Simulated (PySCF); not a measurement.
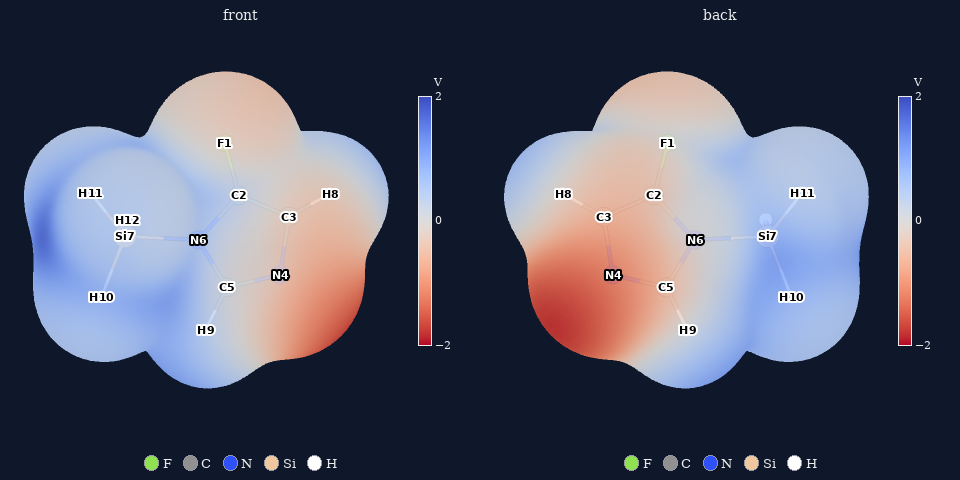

Figure. C$_{3}$H$_{5}$FN$_{2}$Si (SMILES Fc1cncn1[SiH3]). The molecular electrostatic potential painted on the density surface at 0.001 e/bohr³, seen from the front and from behind; red is negative and blue positive.

Geometry: PBE0-D3(BJ)/def2-SVP.

Computed with PBE0/pcSseg-1, SCF density, gas phase, non-relativistic in PySCF.

```xyz
12

F    -0.2409    1.8632    0.1021
C    -0.6123    0.6063   -0.0539
C    -1.8402    0.0233   -0.1789
N    -1.6636   -1.3313   -0.3199
C    -0.3791   -1.5395   -0.2800
N     0.3460   -0.3735   -0.1150
Si    2.1148   -0.1740    0.0008
H    -2.8183    0.4998   -0.1743
H     0.1146   -2.5084   -0.3636
H     2.6544   -1.5519   -0.1398
H     2.4629    0.4114    1.3227
H     2.5861    0.7088   -1.0991
```

Which sites attract a positive test charge, and which a negative one?

Answer. A positive charge is drawn to the negative regions and a negative charge to the positive ones. The most negative region (about −1.8 V) lies over N4, the most positive (about +1.6 V) over Si7. N4 is a likely acceptor of a hydrogen bond.

Timing: the PBE0/pcSseg-1 NMR shielding run behind this (12 atoms in its input) needed 19 s of wall time on one thread of Arm Neoverse V2, with a peak memory of 0.87 GiB. The host was shared with other jobs.
